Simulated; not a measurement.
# The 2H-WSSe monolayer between two gates

Aim: charge, voltage and capacitance of the 2H-WSSe monolayer in a field-effect set-up.

Calculated with an electronic-structure code; plane-wave DFT, PBE-D3(BJ), built-in PAW.

**1. Set-up**

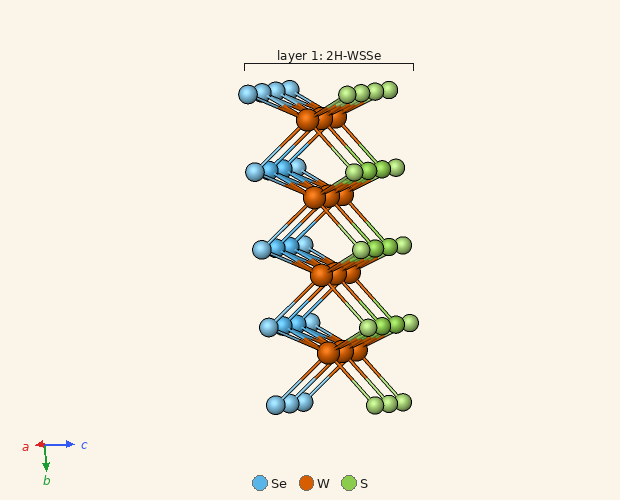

The cell as given, from the side, with the c axis across the page (selenium blue, tungsten orange, sulfur green). 2×3×1 cells are drawn. Some periodic images of atoms are drawn too.

The cell holds 3 atoms: 1 Se, 1 W and 1 S. Its edges and angles: a = 3.250 Å, b = 3.250 Å, c = 21.605 Å, α = 90.0°, β = 90.0°, γ = 120.0°. Vacuum lies along c.

**2. Relaxation**

The starting cell is a guess, so the in-plane lattice and the atoms are relaxed first, with the slab cut off from its images along the normal. The program lengthens the vector along the normal by itself, so c and the volume that it reports differ from the typed ones.

File input.yaml:

```yaml
crystal:
  lattice:
    - [3.25, 0.0, 0.0]
    - [-1.625, 2.8145825623, 0.0]
    - [0.0, 0.0, 21.6048128084]
  atoms:
    - { symbol: Se, position: [0.3333333333, 0.6666666667, 0.4165738477] }
    - { symbol: W, position: [0.0, 0.0, 0.5050133982] }
    - { symbol: S, position: [0.3333333333, 0.6666666667, 0.5834261523] }
  periodic: [true, true, false]
kpoints:
  mp_grid: { grid: [12, 12, 1] }
hamiltonian:
  xc: pbe
  dispersion: d3bj
scf:
  occupations: { method: fermi_dirac, width: 0.05 }
  convergence: { dr2_threshold: 1.0e-09 }
relax:
  f_tol: 0.004
  max_steps: 90
  cell: {}
output:
  write_potential: true
  write_density: true
  volumetric_format: npy
```

On the command line:

```console
$ dft run input.yaml --threads 4 --pin off --max-ram 6144MiB --backend cpu --events-out ev --progress --plain --runs-dir out
```

Numbers of over 12 decimals in the logs are rounded to 6 here.

Output:

```text
Warning: crystal.periodic: the lattice vector that does not repeat stood 0.000° off the slab's normal, 21.605 Å along it as the deck builds it. The run solves the slab on a vector along the normal, 31.010 Å long, with every atom where it was (on the deck's vector they left 18.00 Å outside them, and the widest stretch free of ions among them is 1.91 Å). A fractional position that the run reports is one of the run's ce [...]
Warning: relax.cell: scf.convergence.dr2_threshold = 1e-9 eV is looser than the 1.62082495088e-10 eV advised for a relaxation that steers and ends on the stress (1e-10 eV for each atom of the cell: 3, times the square of relax.cell.stress_2d_tol = 0.05 N/m over 13.6 Å (the atoms' height at the walk's start and 5 Å past either face), 3.675e-2 GPa, over a crystal's default 0.05). What an SCF threshold leaves in a stress goes as its square root, and in the free energy as the threshold itself, and one threshold admits the most on a small cell: [figures from the program's tests cut] Set scf.convergence.dr2_threshold to 1.62082495088e-10 eV or tighter. [rest of the remark cut]
crystal.periodic: the lattice vector that does not repeat stood 0.000° off the slab's normal, 21.605 Å along it as the deck builds it. The run solves the slab on a vector along the normal, 31.010 Å long, with every atom where it was (on the deck's vector they left 18.00 Å outside them, and the widest stretch free of ions among them is 1.91 Å). A fractional position that the run reports is one of the run's cell, which [...]
Engine: dft, aarch64-unknown-linux-gnu
Pseudopotentials: kind: paw
Pseudopotential: Se, paw, valence charge 16, recommended cutoff 420 eV (normal), Se.paw
Pseudopotential: W, paw, valence charge 14, recommended cutoff 420 eV (normal), W.paw
Pseudopotential: S, paw, valence charge 6, recommended cutoff 420 eV (normal), S.paw
Functional definition: PBE
  parameter kappa = 0.804
  parameter beta = 0.066725
  exchange = pbe_x(kappa = kappa, mu = beta*pi^2/3)
  correlation = pbe_c(beta = beta)
Crystal: 3 atoms, lattice volume = 283.657 Å³
Basis set: ecut = 420 eV, 5647 PW (Γ), exchange–correlation on 48×48×432 points (8 copies of the dense FFT grid, shifted against one another)
Bands: 22, of which v1, the nominal top of the filled ones, is band 18 counted from 1 (17 counted from 0)
Symmetry: 6 space group operations
Space group: P3m1 (ITA 156), of the structure as read, at distance tolerance 6.6e-5 Å
k-points: 19 of 144 (time reversal used)
Non-local potential: Se, projectors of the file, l = 0: 2, l = 1: 2, l = 2: 3, l = 3: 1
Non-local potential: W, projectors of the file, l = 0: 3, l = 1: 2, l = 2: 2, l = 3: 1
Non-local potential: S, projectors of the file, l = 0: 2, l = 1: 2, l = 2: 2
PAW form: soft (Blöchl's): semilocal exchange-correlation on the pseudo side does not see the compensation charge
PAW one-centre angular grid: Se, 590 points (default); XC on 64 Gauss nodes
PAW one-centre angular grid: W, 590 points (default); XC on 64 Gauss nodes
PAW one-centre angular grid: S, 110 points (default); XC on 64 Gauss nodes
Initial density: superposition of atomic densities (neutral atoms: chi_scale 0, normalization atom), corrected by the library's trained network
Initial wavefunctions: pseudopotential atomic-orbital guess
Functional: x = pbe(κ = 0.804, μ = 0.219515), c = pbe(β = 0.066725)
SCF iter   1: F=—  HF=-16758.460263 eV  |F-HF|=—  |Δ(HF+E_count)|=         —  Δρ=3.14e-3  dr2=2.22e-1  ethr=1.77e-3  ⟨swp⟩=12.5  Hψ=3087  notcnv=0
preconditioner: auto → Resta (q_TF=auto, 1.934 Å⁻¹)  ε∞=2.5  [insulator: Δε(μ)=1.224 eV  Ē_g=7.748 eV  σ=0.050 eV  W_gap=1.00  n_scr=18 (ndim 8)  ℏωp=9.4 eV  f_vac=0.761  D(μ)=0.00/eV (n_scr^D=0)  ε∞_Penn≈2.5  vacuum switching on, ρ_ref=4.4e-3 e/Å³]
SCF iter   2: F=—  HF=-16758.518471 eV  |F-HF|=—  |Δ(HF+E_count)|=   5.82e-2  Δρ=5.31e-3  dr2=9.57e-1  ethr=6.17e-4  ⟨swp⟩=4.3  Hψ=916  notcnv=0  recentre
SCF iter   3: F=—  HF=-16758.449727 eV  |F-HF|=—  |Δ(HF+E_count)|=   6.87e-2  Δρ=1.55e-3  dr2=8.63e-3  ethr=6.17e-4  ⟨swp⟩=3.2  Hψ=691  notcnv=0
SCF iter   4: F=—  HF=-16758.454232 eV  |F-HF|=—  |Δ(HF+E_count)|=   4.51e-3  Δρ=8.27e-4  dr2=4.96e-3  ethr=2.40e-5  ⟨swp⟩=3.6  Hψ=1078  notcnv=0
SCF iter   5: F=—  HF=-16758.453554 eV  |F-HF|=—  |Δ(HF+E_count)|=   6.78e-4  Δρ=2.49e-4  dr2=3.74e-4  ethr=1.38e-5  ⟨swp⟩=2.5  Hψ=503  notcnv=0
SCF iter   6: F=—  HF=-16758.453481 eV  |F-HF|=—  |Δ(HF+E_count)|=   7.30e-5  Δρ=1.62e-4  dr2=8.66e-5  ethr=1.04e-6  ⟨swp⟩=3.6  Hψ=924  notcnv=0
SCF iter   7: F=—  HF=-16758.453456 eV  |F-HF|=—  |Δ(HF+E_count)|=   2.46e-5  Δρ=2.13e-5  dr2=2.30e-6  ethr=2.41e-7  ⟨swp⟩=3.0  Hψ=876  notcnv=0
SCF iter   8: F=—  HF=-16758.453456 eV  |F-HF|=—  |Δ(HF+E_count)|=   9.03e-7  Δρ=7.85e-6  dr2=2.86e-7  ethr=6.38e-9  ⟨swp⟩=3.5  Hψ=962  notcnv=0
SCF iter   9: F=—  HF=-16758.453456 eV  |F-HF|=—  |Δ(HF+E_count)|=   3.92e-8  Δρ=2.88e-6  dr2=3.70e-8  ethr=7.95e-10  ⟨swp⟩=2.9  Hψ=909  notcnv=0
SCF iter  10: F=—  HF=-16758.453456 eV  |F-HF|=—  |Δ(HF+E_count)|=   4.44e-8  Δρ=5.99e-7  dr2=2.10e-9  ethr=1.03e-10  ⟨swp⟩=3.7  Hψ=1029  notcnv=0
SCF iter  11: F=-16758.453456 eV  HF=-16758.453456 eV  |F-HF|=7.20e-10  |Δ(HF+E_count)|=   5.14e-9  Δρ=1.17e-7  dr2=7.80e-11  ethr=2.78e-12  ⟨swp⟩=12.8  Hψ=3252  notcnv=0
SCF 1 converged in 11 iterations: F = -16758.453456 eV  dr2 = 7.80e-11
  greatest PAW one-centre occupation: 1.000 electrons in one spin orbital (limit 2), on the Se atom at site 0 (counted from 0), in its partial waves of l = 2
relax step   1: F+E_penalty+E_count = -16758.45345567 eV  Δ(F+E_penalty+E_count) = +0.000e0 eV  max|allowed force component| = 2.695e0 eV/Å  Δτ_max = 0.0000 Å  P = -6.500 N/m  Ω = 283.657 Å³  fix = [c, alpha, beta]  reactions: c +0.000 N/m  (11 SCF iters, accepted)
Crystal: 3 atoms, lattice volume = 280.919 Å³
Basis set: ecut = 420 eV, 5575 PW (Γ), exchange–correlation on 48×48×432 points (8 copies of the dense FFT grid, shifted against one another)
Initial density: handed on by an earlier stage of this run
Initial wavefunctions: those handed on with the density
iter 1 solved again at ethr=6.81e-4 eV; its pass at ethr=3.10e-3 eV (dr2=2.45e-1 eV) is discarded
SCF iter   1: F=—  HF=-16759.009828 eV  |F-HF|=—  |Δ(HF+E_count)|=         —  Δρ=6.96e-3  dr2=2.50e-1  ethr=6.81e-4  ⟨swp⟩=2.1  Hψ=3376  notcnv=0
preconditioner: auto → Resta (q_TF=auto, 1.937 Å⁻¹)  ε∞=2.2  [insulator: Δε(μ)=1.643 eV  Ē_g=8.429 eV  σ=0.050 eV  W_gap=1.00  n_scr=18 (ndim 8)  ℏωp=9.4 eV  f_vac=0.775  D(μ)=0.00/eV (n_scr^D=0)  ε∞_Penn≈2.2  vacuum switching on, ρ_ref=5.2e-3 e/Å³]
[...]
SCF iter  11: F=-16758.965938 eV  HF=-16758.965938 eV  |F-HF|=3.27e-10  |Δ(HF+E_count)|=   2.10e-9  Δρ=1.08e-7  dr2=8.19e-11  ethr=2.78e-12  ⟨swp⟩=13.1  Hψ=3336  notcnv=0
SCF 2 converged in 11 iterations: F = -16758.965938 eV  dr2 = 8.19e-11
relax step   2: F+E_penalty+E_count = -16758.96593844 eV  Δ(F+E_penalty+E_count) = -5.125e-1 eV  max|allowed force component| = 8.882e-1 eV/Å  Δτ_max = 0.1969 Å  P = -0.468 N/m  Ω = 280.919 Å³  energy of the carried Pulay correction = +8.294e-5 eV  fix = [c, alpha, beta]  reactions: c -0.000 N/m  (11 SCF iters, accepted)
Crystal: 3 atoms, lattice volume = 278.751 Å³
Basis set: ecut = 420 eV, 5527 PW (Γ), exchange–correlation on 48×48×432 points (8 copies of the dense FFT grid, shifted against one another)
iter 1 solved again at ethr=7.93e-6 eV; its pass at ethr=3.10e-3 eV (dr2=2.85e-3 eV) is discarded
SCF iter   1: F=—  HF=-16758.980907 eV  |F-HF|=—  |Δ(HF+E_count)|=         —  Δρ=7.88e-4  dr2=3.10e-3  ethr=7.93e-6  ⟨swp⟩=4.1  Hψ=3508  notcnv=0
preconditioner: auto → Resta (q_TF=auto, 1.940 Å⁻¹)  ε∞=2.2  [insulator: Δε(μ)=1.791 eV  Ē_g=8.520 eV  σ=0.050 eV  W_gap=1.00  n_scr=18 (ndim 8)  ℏωp=9.4 eV  f_vac=0.772  D(μ)=0.00/eV (n_scr^D=0)  ε∞_Penn≈2.2  vacuum switching on, ρ_ref=5.3e-3 e/Å³]
SCF iter   2: F=—  HF=-16758.981022 eV  |F-HF|=—  |Δ(HF+E_count)|=   1.15e-4  Δρ=5.33e-4  dr2=6.42e-3  ethr=7.93e-6  ⟨swp⟩=2.7  Hψ=693  notcnv=0
SCF iter   3: F=—  HF=-16758.980511 eV  |F-HF|=—  |Δ(HF+E_count)|=   5.11e-4  Δρ=3.31e-4  dr2=4.85e-4  ethr=7.93e-6  ⟨swp⟩=2.7  Hψ=551  notcnv=0
SCF iter   4: F=—  HF=-16758.980478 eV  |F-HF|=—  |Δ(HF+E_count)|=   3.32e-5  Δρ=9.95e-5  dr2=2.96e-5  ethr=1.35e-6  ⟨swp⟩=2.6  Hψ=622  notcnv=0
SCF iter   5: F=—  HF=-16758.980439 eV  |F-HF|=—  |Δ(HF+E_count)|=   3.81e-5  Δρ=2.21e-5  dr2=2.47e-6  ethr=8.21e-8  ⟨swp⟩=3.1  Hψ=829  notcnv=0
SCF iter   6: F=—  HF=-16758.980436 eV  |F-HF|=—  |Δ(HF+E_count)|=   3.85e-6  Δρ=1.43e-5  dr2=1.41e-6  ethr=6.87e-9  ⟨swp⟩=3.4  Hψ=866  notcnv=0
SCF iter   7: F=—  HF=-16758.980436 eV  |F-HF|=—  |Δ(HF+E_count)|=   1.06e-7  Δρ=3.73e-6  dr2=7.61e-8  ethr=3.92e-9  ⟨swp⟩=2.9  Hψ=647  notcnv=0
SCF iter   8: F=—  HF=-16758.980436 eV  |F-HF|=—  |Δ(HF+E_count)|=   2.05e-8  Δρ=1.10e-6  dr2=3.13e-9  ethr=2.11e-10  ⟨swp⟩=3.7  Hψ=827  notcnv=0
SCF iter   9: F=-16758.980436 eV  HF=-16758.980436 eV  |F-HF|=2.10e-9  |Δ(HF+E_count)|=   9.44e-9  Δρ=2.73e-7  dr2=3.01e-10  ethr=2.78e-12  ⟨swp⟩=13.6  Hψ=3420  notcnv=0
SCF 3 converged in 9 iterations: F = -16758.980436 eV  dr2 = 3.01e-10
relax step   3: F+E_penalty+E_count = -16758.98043557 eV  Δ(F+E_penalty+E_count) = -1.450e-2 eV  max|allowed force component| = 7.361e-2 eV/Å  Δτ_max = 0.0215 Å  P = -0.143 N/m  Ω = 278.751 Å³  energy of the carried Pulay correction = +1.491e-4 eV  fix = [c, alpha, beta]  reactions: c -0.000 N/m  (9 SCF iters, accepted)
[...]
relax step   4: F+E_penalty+E_count = -16758.98063039 eV  Δ(F+E_penalty+E_count) = -1.948e-4 eV  max|allowed force component| = 1.365e-2 eV/Å  Δτ_max = 0.0037 Å  P = +0.042 N/m  Ω = 278.605 Å³  energy of the carried Pulay correction = +1.536e-4 eV  fix = [c, alpha, beta]  reactions: c +0.000 N/m  (7 SCF iters, accepted)
[...]
relax step   5: F+E_penalty+E_count = -16758.98063618 eV  Δ(F+E_penalty+E_count) = -5.795e-6 eV  max|allowed force component| = 1.223e-3 eV/Å  Δτ_max = 0.0005 Å  P = -0.001 N/m  Ω = 278.671 Å³  energy of the carried Pulay correction = +1.516e-4 eV  fix = [c, alpha, beta]  reactions: c -0.000 N/m  (6 SCF iters, accepted)
Initial wavefunctions: pseudopotential atomic-orbital guess (no wavefunctions were taken with the density)
iter 1 solved again at ethr=6.89e-8 eV; its pass at ethr=3.10e-3 eV (dr2=2.48e-5 eV) is discarded
SCF iter   1: F=—  HF=-16758.980503 eV  |F-HF|=—  |Δ(HF+E_count)|=         —  Δρ=1.32e-5  dr2=7.01e-8  ethr=6.89e-8  ⟨swp⟩=7.3  Hψ=5618  notcnv=0
SCF iter   2: F=—  HF=-16758.980459 eV  |F-HF|=—  |Δ(HF+E_count)|=   4.41e-5  Δρ=6.69e-6  dr2=1.82e-8  ethr=1.95e-10  ⟨swp⟩=4.4  Hψ=1094  notcnv=0
SCF iter   3: F=—  HF=-16758.980459 eV  |F-HF|=—  |Δ(HF+E_count)|=   1.26e-8  Δρ=1.27e-6  dr2=1.95e-8  ethr=5.05e-11  ⟨swp⟩=2.8  Hψ=800  notcnv=0
SCF iter   4: F=—  HF=-16758.980459 eV  |F-HF|=—  |Δ(HF+E_count)|=   1.03e-9  Δρ=7.41e-7  dr2=6.11e-9  ethr=5.05e-11  ⟨swp⟩=3.0  Hψ=618  notcnv=0
SCF iter   5: F=-16758.980459 eV  HF=-16758.980459 eV  |F-HF|=3.71e-10  |Δ(HF+E_count)|=  3.86e-10  Δρ=2.77e-7  dr2=4.88e-10  ethr=2.78e-12  ⟨swp⟩=14.3  Hψ=3815  notcnv=0
SCF 6 converged in 5 iterations: F = -16758.980459 eV  dr2 = 4.88e-10
relax step   6: F+E_penalty+E_count = -16758.98045903 eV  Δ(F+E_penalty+E_count) = +1.772e-4 eV  max|allowed force component| = 1.144e-3 eV/Å  Δτ_max = 0.0000 Å  P = +0.001 N/m  Ω = 278.671 Å³  fix = [c, alpha, beta]  reactions: c +0.000 N/m  stress off target by 1.31e-3 N/m on what of the cell is left free  SCF on the basis re-selected at this cell (its energy is not comparable with the rows above)  (5 SCF iters)
basis re-selected at this cell: Δ(F+E_penalty+E_count) = +1.772e-4 eV, ΔP = +0.003 N/m vs the last step (what re-selecting the basis moved, of the pressure what is left beyond the Pulay correction that the steps carried, after the strain that the cell walked since its last selection, with what the two solves' SCF thresholds leave and, on support functions, any second-order correction that the steps lacked; it is no m [...]
SCF converged after 5 iterations
Free energy (F): -16758.980459 eV
Harris-Foulkes:  -16758.980459 eV  (|F-HF|=3.71e-10)
Internal energy: -16758.980459 eV  (E = F + TS)
E sigma→0 (E₀):  -16758.980459 eV
Fermi energy:    -4.528096 eV
--- Per-component energies (eV) ---
  E_band       = -1141.772265
  E_kinetic    = 677.653030
  E_local      = -84854.380271  (includes V_loc(G=0)·N_el)
  E_nonlocal   = -566.421759
  E_hartree    = 41969.211058
  E_xc         = -469.179603
  E_vxc        = -425.657027  (∫ρ·V_xc dr)
  E_paw        = -11074.258168  (= ΣΔE_a)
  E_vpaw       = 88.611213  (= ΣTr[D̂ρ^β])
  E_aug_tail   = -0.000668  (compensation charges beyond the density's cutoff)
  E_ewald      = 37559.367222
  E_disp       = -0.971299  (pairwise vdW)
  E_smearing   = -0.000000  (= −TS)
  E_closure    = 0.000000  (closes the sum)
  Σ components = -16758.980459   (vs F -16758.980459, Δ=0.00e0)
--- Forces (eV/Å), atoms counted from 1 ---
  atom   1  Se     0.00000000    -0.00000000     0.00067361
  atom   2  W      0.00000000     0.00000000     0.00047539
  atom   3  S      0.00000000    -0.00000000    -0.00114225
  max |Σ_I F_I| component: 6.75e-6 eV/Å
--- 2D stress c σ (N/m, compression-positive) ---
        0.001308       0.000000      -0.000000
        0.000000       0.001308      -0.000000
       -0.000000      -0.000000       0.000000
  P = ½ c Tr σ = 0.0013 N/m
--- Band table (eV; the first three rows and the last of 19) ---
  k-point 0: bands = [... 14 lower, -7.7012, -6.6056, -6.6056, -5.5452, -2.4178, -2.4178, -2.1755, -2.1755]
  k-point 1: bands = [... 14 lower, -7.8368, -6.7595, -6.6423, -5.5795, -2.6239, -2.5326, -2.3713, -2.1504]
  k-point 2: bands = [... 14 lower, -7.8160, -7.0253, -6.8237, -5.7933, -3.2031, -2.6182, -2.5821, -1.7358]
  k-point 18: bands = [... 14 lower, -9.1916, -8.6924, -7.7692, -5.3932, -3.5803, -2.3291, -1.5779, -0.0598]
  the weakly bound empty levels are not read free of the cell's end (no_gap_told)
--- Relaxed structure (5 steps of the walk, 5 accepted, 1 SCFs on fresh bases) ---
  F+E_penalty+E_count = -16758.98045903 eV   max|allowed force component| = 1.144e-3 eV/Å   (the final SCF, on the basis selected at the relaxed cell)
  cell:  # Å, volume = 278.6709 Å³
    - [3.221308, 0.0, 0]
    - [-1.610654, 2.789735, 0]
    - [0, 0, 31.009626]
  atoms:
    - { symbol: Se, position: [0.333333, 0.666667, 0.295996] }
    - { symbol: W, position: [0, -3.700743415524894e-17, 0.351408] }
    - { symbol: S, position: [0.333333, 0.666667, 0.401158] }
```

It took 17 s on 4 threads of Arm Neoverse V2, shared host; peak memory 0.6 GiB; 63 s of CPU time.

Step by step:

```
step  energy less that of the first step (eV)  largest force component (eV/Å)  volume (Å³)
   1                                   0.0000                          2.6948       283.66
   2                                  -0.5125                          0.8882       280.92
   3                                  -0.5270                          0.0736       278.75
   4                                  -0.5272                          0.0136       278.61
   5                                  -0.5272                          0.0012       278.67
  6*                                  -0.5270                          0.0011       278.67
```

Relaxation steps marked * repeat the geometry before them on a plane-wave basis chosen anew for their cell, so energy and pressure can jump there.

Forces are held to the 6 operations that the run works with; a distortion that breaks them can't arise in this run.

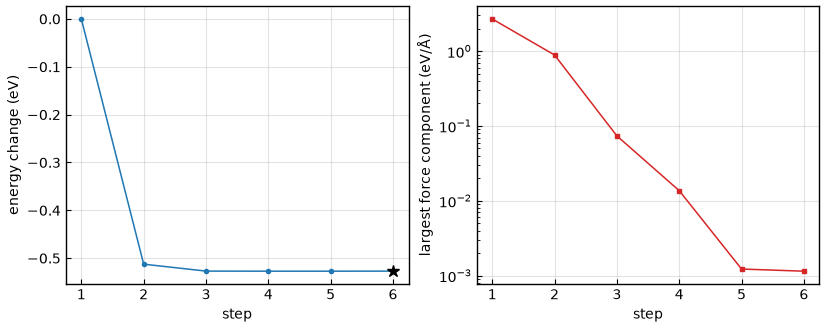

Energy and largest force along the relaxation. Stars mark steps on a basis chosen anew.

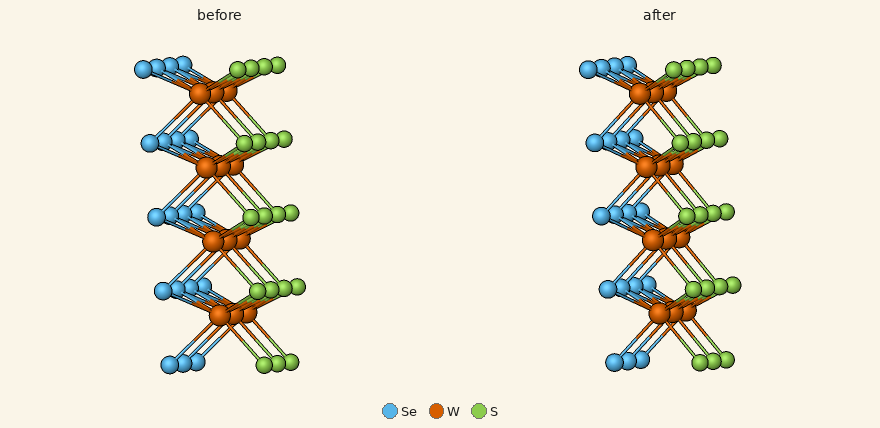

Before and after, at one scale.

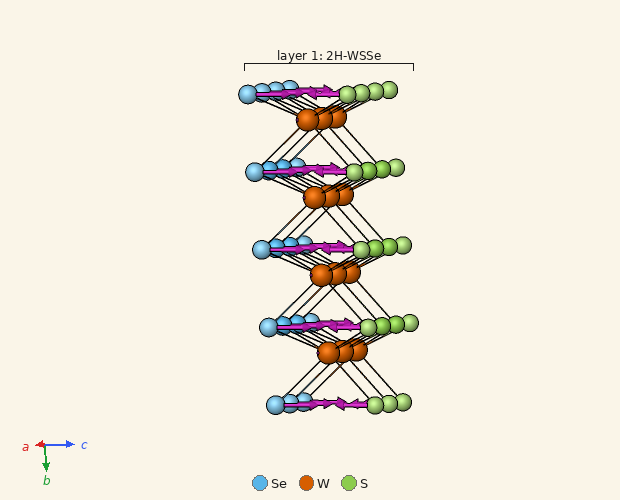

Displacements in the relaxation, exaggerated, measured against the changing cell; the longest in the cell stands for 0.18 Å. 2×3×1 cells are drawn. Some periodic images of atoms are drawn too.

```
cell as run  before  after  change
      a (Å)   3.250  3.221  -0.9 %
      b (Å)   3.250  3.221  -0.9 %
```

The atoms that moved most (Å, along periodic axes as changes of fractional coordinates times the final cell, across vacuum about the mean position):

```
atom     dx     dy      dz  length
 Se1  0.000  0.000   0.179   0.179
  S3  0.000  0.000  -0.165   0.165
  W2  0.000  0.000  -0.014   0.014
```

Final coordinates:

```xyz
3
Lattice="3.2213 0.0000 0.0000 -1.6107 2.7897 0.0000 0.0000 0.0000 31.0096" Properties=species:S:1:pos:R:3
Se    0.0000    1.8598    9.1787
W     0.0000    0.0000   10.8970
S     0.0000    1.8598   12.4398
```

The lattice constant a goes from 3.250 to 3.221 Å.

(Part 1 of 4 ends here.)

[Logs are printed without paths, hosts, clocks, repeated set-up lines and the standing remarks that a program may print on its own settings, such as how far it seeks lower states.]

[Hosts, paths, dates, database ids (printed as entryN), source tags and the programs' standing remarks are cut or masked in the printed files.]

[Maps of the electrostatic potential energy from the program leave out the sawtooth potential of an applied field or a dipole correction, so their vacuum need not be flat; planar profiles and work functions include it.]
